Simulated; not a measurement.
Single-point calculation of LaPt5

LaPt5 (P6/mmm, 6 atoms in the cell), computed with DFT, PBE, plane waves, PAW, no spin polarisation.

The structure was built on a prototype by a generator; it need not be a known phase. Figures and captions count atoms from 1; the log counts them from 0 in places.

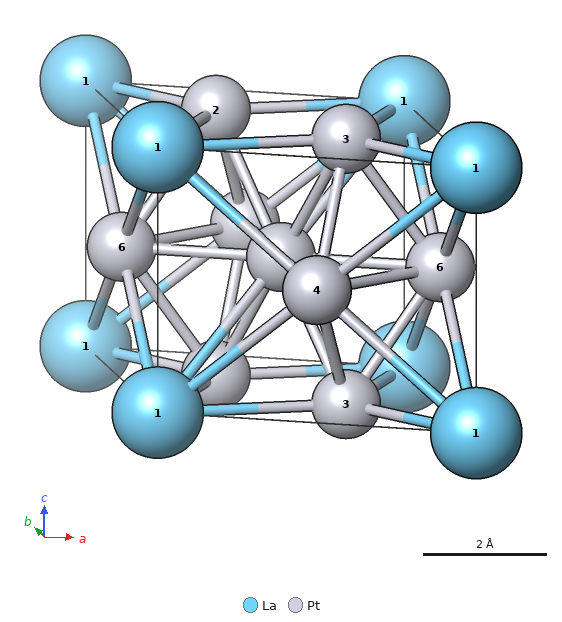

**Figure 1.** The structure as given in the input (ball-and-stick view of the cell of the calculation, seen slightly off an axis; atoms are numbered from 1 in the order of the input). An atom can appear more than once, as a periodic image.

Input file:
```yaml
crystal:
  lattice:
    - [5.4581104873, 0.0, 0.0]
    - [-2.7290552436, 4.7268623386, 0.0]
    - [0.0, 0.0, 4.4281391652]
  atoms:
    - { symbol: La, position: [0.0, 0.0, 0.0] }
    - { symbol: Pt, position: [0.3333333333, 0.6666666667, 0.0] }
    - { symbol: Pt, position: [0.6666666667, 0.3333333333, 0.0] }
    - { symbol: Pt, position: [0.5, 0.0, 0.5] }
    - { symbol: Pt, position: [0.5, 0.5, 0.5] }
    - { symbol: Pt, position: [0.0, 0.5, 0.5] }
basis:
  ecutwfc: 420
  xc_grid: 2
kpoints:
  mp_grid: { grid: [6, 6, 8] }
hamiltonian:
  xc: pbe
scf:
  occupations: { method: gaussian, width: 0.05 }
  mixing: { algorithm: anderson, beta: 0.2, ndim: 16 }
output:
  forces: true
  eigenvalues: true
  stress: true
```

Machine: 8 threads of Arm Neoverse V1, 24 GiB of memory available, shared host.

Launch command:
```bash
dft run input.yaml --threads 8 --pin off --max-ram 14336MiB --backend cpu --events-out ev --progress --plain --runs-dir out
```

Log:
```
Engine: dft, aarch64-unknown-linux-gnu
Pseudopotentials: kind: paw
Pseudopotential: La, paw, valence charge 11, recommended cutoff 420 eV (normal), La.paw
Pseudopotential: Pt, paw, valence charge 18, recommended cutoff 420 eV (normal), Pt.paw
Functional definition: PBE
  parameter kappa = 0.804
  parameter beta = 0.06672455060314922
  exchange = pbe_x(kappa = kappa, mu = beta*pi^2/3)
  correlation = pbe_c(beta = beta)
Crystal: 6 atoms, lattice volume = 114.245 Å³
Basis set: ecut = 420 eV, 2265 PW (Γ), exchange–correlation on 80×80×60 points (8 copies of the dense FFT grid, shifted against one another)
Bands: 61, of which v1, the nominal top of the filled ones, is band 51 counted from 1 (50 counted from 0)
Symmetry: 24 space group operations
Space group: P6/mmm (ITA 191), of the structure as read, at distance tolerance 4.9e-5 Å
k-points: 35 of 288
Non-local potential: La, projectors of the file, l = 0: 3, l = 1: 2, l = 2: 2, l = 3: 3
Non-local potential: Pt, projectors of the file, l = 0: 3, l = 1: 2, l = 2: 2, l = 3: 1
PAW form: soft (Blöchl's): semilocal exchange-correlation on the pseudo side does not see the compensation charge
PAW one-centre angular grid: La, 590 points (default); XC on 64 Gauss nodes
PAW one-centre angular grid: Pt, 590 points (default); XC on 64 Gauss nodes
Initial density: superposition of atomic densities (neutral atoms: chi_scale 0, normalization atom), corrected by the library's trained network
Initial wavefunctions: pseudopotential atomic-orbital guess
Functional: x = pbe(κ = 0.804, μ = 0.2195149727645171), c = pbe(β = 0.06672455060314922)
SCF iter   1: F=—  HF=-68869.703148 eV  |F-HF|=—  |Δ(HF+E_count)|=         —  Δρ=4.42e-3  dr2=7.12e-3  ethr=1.77e-3  ⟨swp⟩=4.8  Hψ=6694  notcnv=0  defer=1
preconditioner: auto → Kerker (q_TF=auto, 2.673 Å⁻¹)  [metal: Δε(μ)=0.011 eV  Ē_g=6.581 eV  σ=0.050 eV  W_gap=0.13  n_scr=32 (ndim 16)  ℏωp=26.7 eV  f_vac=0.006  D(μ)=4.62/eV (n_scr^D=32)]
SCF iter   2: F=—  HF=-68869.704560 eV  |F-HF|=—  |Δ(HF+E_count)|=   1.41e-3  Δρ=3.58e-3  dr2=4.32e-3  ethr=7.05e-6  ⟨swp⟩=2.8  Hψ=3861  notcnv=0  defer=20  κ⁻¹=1.0e0(r=1)
SCF iter   3: F=—  HF=-68869.706693 eV  |F-HF|=—  |Δ(HF+E_count)|=   2.13e-3  Δρ=1.27e-3  dr2=6.56e-4  ethr=4.27e-6  ⟨swp⟩=2.3  Hψ=3031  notcnv=0  defer=20  κ⁻¹=1.1e-3(r=2)
SCF iter   4: F=—  HF=-68869.707047 eV  |F-HF|=—  |Δ(HF+E_count)|=   3.54e-4  Δρ=4.84e-4  dr2=1.40e-4  ethr=6.50e-7  ⟨swp⟩=2.3  Hψ=3143  notcnv=0  defer=20  κ⁻¹=5.1e-4(r=3)
SCF iter   5: F=—  HF=-68869.707106 eV  |F-HF|=—  |Δ(HF+E_count)|=   5.90e-5  Δρ=2.49e-4  dr2=3.84e-5  ethr=1.39e-7  ⟨swp⟩=2.3  Hψ=3101  notcnv=0  defer=20  κ⁻¹=3.4e-5(r=4)
SCF iter   6: F=—  HF=-68869.707084 eV  |F-HF|=—  |Δ(HF+E_count)|=   2.16e-5  Δρ=7.58e-5  dr2=6.03e-6  ethr=3.80e-8  ⟨swp⟩=2.3  Hψ=3264  notcnv=0  defer=20  κ⁻¹=1.2e-6(r=5)
SCF iter   7: F=—  HF=-68869.707084 eV  |F-HF|=—  |Δ(HF+E_count)|=   8.33e-7  Δρ=8.26e-5  dr2=3.81e-6  ethr=5.97e-9  ⟨swp⟩=2.1  Hψ=3212  notcnv=0  defer=20  κ⁻¹=9.2e-7(r=6)
SCF iter   8: F=—  HF=-68869.707084 eV  |F-HF|=—  |Δ(HF+E_count)|=   4.22e-7  Δρ=2.43e-5  dr2=4.69e-7  ethr=3.77e-9  ⟨swp⟩=2.1  Hψ=3018  notcnv=0  defer=20  κ⁻¹=3.6e-8(r=7)
SCF iter   9: F=-68869.707084 eV  HF=-68869.707084 eV  |F-HF|=4.38e-8  |Δ(HF+E_count)|=   9.18e-8  Δρ=1.05e-5  dr2=5.47e-8  ethr=9.90e-11  ⟨swp⟩=7.7  Hψ=9402  notcnv=0
SCF 1 converged in 9 iterations: F = -68869.707084 eV  dr2 = 5.47e-8
  greatest PAW one-centre occupation: 1.000 electrons in one spin orbital (limit 2), on the Pt atom at site 4 (counted from 0), in its partial waves of l = 0
```

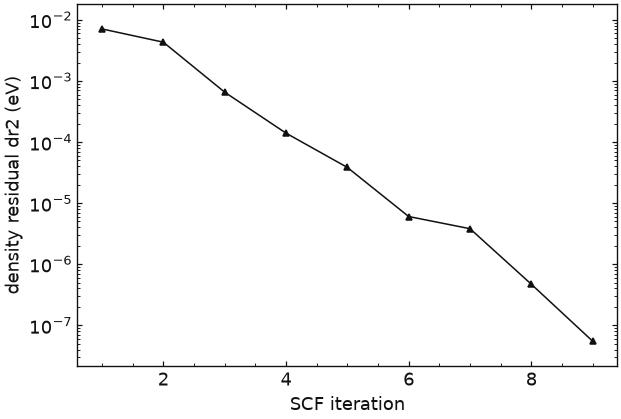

**Figure 2.** Convergence of the self-consistent field: density residual dr2 against the SCF iteration. The residual falls at every step.

```
SCF converged after 9 iterations
Stability not checked: this state was not tested for a lower state beside it, because the mixer in use, unlike msr1, does not test its closes by its own steps (another_mixer; see scf.mixing.algorithm and scf.lower_state_search)
Free energy (F): -68869.707084 eV
Harris-Foulkes:  -68869.707084 eV  (|F-HF|=4.38e-8)
Internal energy: -68869.701241 eV  (E = F + TS)
E sigma→0 (E₀):  -68869.704163 eV
Entropy (-TS):   -0.005843 eV (-0.974 meV/atom)
Fermi energy:    18.669148 eV
--- Per-component energies (eV) ---
  E_band       = -1006.010016
  E_kinetic    = 3381.213229
  E_local      = -10623.123135  (includes V_loc(G=0)·N_el)
  E_nonlocal   = 1093.607507
  E_hartree    = 4157.724375
  E_xc         = -1449.751287
  E_vxc        = -1663.571308  (∫ρ·V_xc dr)
  E_paw        = -52687.731031  (= ΣΔE_a)
  E_vpaw       = -1509.581744  (= ΣTr[D̂ρ^β])
  E_aug_tail   = 0.000956  (compensation charges beyond the density's cutoff)
  E_ewald      = -12741.641855
  E_smearing   = -0.005843  (= −TS)
  E_closure    = 0.000000  (closes the sum)
  Σ components = -68869.707084   (vs F -68869.707084, Δ=0.00e0)
--- Forces (eV/Å), atoms counted from 1 ---
  atom   1  La     0.00000000     0.00000000     0.00000000
  atom   2  Pt     0.00000000     0.00000000     0.00000000
  atom   3  Pt     0.00000000    -0.00000000     0.00000000
  atom   4  Pt     0.00000000     0.00000000     0.00000000
  atom   5  Pt     0.00000000    -0.00000000     0.00000000
  atom   6  Pt     0.00000000    -0.00000000     0.00000000
  max |Σ_I F_I| component: 6.94e-18 eV/Å
--- Stress (GPa, compression-positive) ---
        0.000185       0.000000       0.000000
        0.000000       0.000185       0.000000
        0.000000       0.000000      -0.001302
  P = ⅓ Tr σ = -0.0003 GPa (-0.003 kbar)
--- Band table (eV; the first three rows and the last of 35) ---
  k-point 0: bands = ["-79.6793", "-79.6568", "-79.6568", "-79.4241", "-79.4232", "-34.2562", "-34.1311", "-33.9756", "-33.9756", "-33.8832", "-33.8832", "-33.8531", "-33.7134", "-33.7134", "-33.6493", "-33.6224", "-33.5799", "-33.5799", "-33.5263", "-33.5263", "-13.6562", "2.5742", "2.5742", "2.6406", "9.6835", "12.2390", "13.4404", "13.4404", "13.5258", "13.5258", "13.5773", "13.9216", "14.0364", "14.0364", "14.6756", "15.1950", "15.1950", "16.2350", "16.2350", "16.2841", "16.3931", "16.3931", "17.0713", "17.0713", "17.1025", "17.4651", "17.4651", "18.7793", "19.1841", "19.1841", "19.2873", "19.7097", "20.4889", "20.4889", "20.7040", "20.7040", "21.0720", "21.1309", "21.1309", "21.1955", "21.5000"]
  k-point 1: bands = ["-79.6791", "-79.6568", "-79.6568", "-79.4243", "-79.4232", "-34.2694", "-34.1136", "-33.9737", "-33.9737", "-33.8920", "-33.8920", "-33.8393", "-33.7133", "-33.7133", "-33.6678", "-33.6224", "-33.5709", "-33.5709", "-33.5283", "-33.5283", "-13.6549", "2.5745", "2.5745", "2.6090", "9.8503", "12.3217", "13.0238", "13.3950", "13.3950", "13.5566", "13.5566", "14.0002", "14.0177", "14.0177", "15.4023", "15.4102", "15.4102", "15.9228", "15.9228", "16.1500", "16.7820", "16.7820", "17.0793", "17.0793", "17.0851", "17.5077", "17.5077", "18.7276", "18.7276", "18.8037", "18.9171", "19.2875", "20.4690", "20.4690", "20.5785", "20.5785", "21.0351", "21.0871", "21.1408", "21.1408", "21.6888"]
  k-point 2: bands = ["-79.6786", "-79.6568", "-79.6568", "-79.4248", "-79.4232", "-34.2981", "-34.0637", "-33.9691", "-33.9691", "-33.9114", "-33.9114", "-33.8090", "-33.7199", "-33.7131", "-33.7131", "-33.6223", "-33.5508", "-33.5508", "-33.5334", "-33.5334", "-13.6515", "2.5341", "2.5750", "2.5750", "10.3126", "12.3543", "12.5505", "13.0952", "13.0952", "13.8880", "13.8880", "14.1247", "14.1247", "14.1862", "15.6516", "15.6516", "15.6871", "15.6871", "15.8030", "16.5350", "17.0440", "17.1147", "17.1147", "17.2609", "17.2609", "17.3735", "17.7275", "17.7275", "17.7922", "17.7922", "18.8940", "19.2879", "20.2177", "20.2177", "20.2654", "20.2654", "20.9815", "21.1228", "21.1607", "21.1607", "21.3682"]
  k-point 34: bands = ["-79.6674", "-79.6674", "-79.6568", "-79.4244", "-79.4244", "-34.1553", "-34.1553", "-33.9362", "-33.9302", "-33.9302", "-33.9130", "-33.7940", "-33.7940", "-33.7636", "-33.6843", "-33.6843", "-33.5371", "-33.5342", "-33.5342", "-33.5289", "-13.6438", "2.4597", "2.5664", "2.5664", "12.7393", "12.7393", "12.8099", "12.8099", "13.3642", "13.9462", "14.0298", "14.2939", "14.2939", "14.4478", "14.4478", "15.1879", "15.1879", "15.8767", "15.8767", "15.9044", "16.4010", "16.4324", "16.4930", "16.4930", "16.8894", "17.1871", "17.4265", "17.4265", "17.6864", "18.2916", "18.2916", "19.3947", "19.3947", "19.6874", "20.8200", "21.0617", "21.0617", "21.1571", "21.1571", "21.2618", "21.3064"]
```

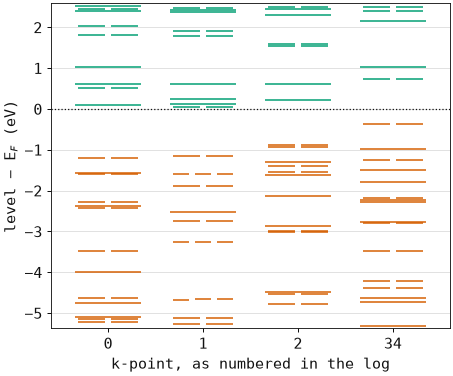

**Figure 3.** Kohn–Sham levels near the Fermi level (dotted) at the few k-points that the log prints; levels within 0.02 eV of each other stand side by side. The system is metallic on the full mesh.

Key numbers:

```json
{"quantity": "outcome", "value": "converged"}
{"quantity": "space group (tolerance 0.01 Å)", "value": "P6/mmm (191)"}
{"quantity": "electrons treated", "value": "101"}
{"quantity": "free energy", "value": "−68869.7071 eV"}
{"quantity": "Fermi energy", "value": "18.669 eV"}
{"quantity": "gap on the k-point mesh", "value": "none (metallic)"}
{"quantity": "pressure", "value": "0.00 GPa"}
{"quantity": "largest force (length of the vector)", "value": "under 0.001 eV/Å"}
{"quantity": "wall time", "value": "2.2 s (CPU time 16 s)"}
{"quantity": "peak memory", "value": "0.7 GiB"}
```

Remarks:

Settings chosen away from the usual ones: scf.mixing.algorithm set to anderson; scf.mixing.beta set to 0.2; scf.mixing.ndim set to 16; basis.xc_grid set to 2. Spin–orbit coupling is left out, which matters for Pt.
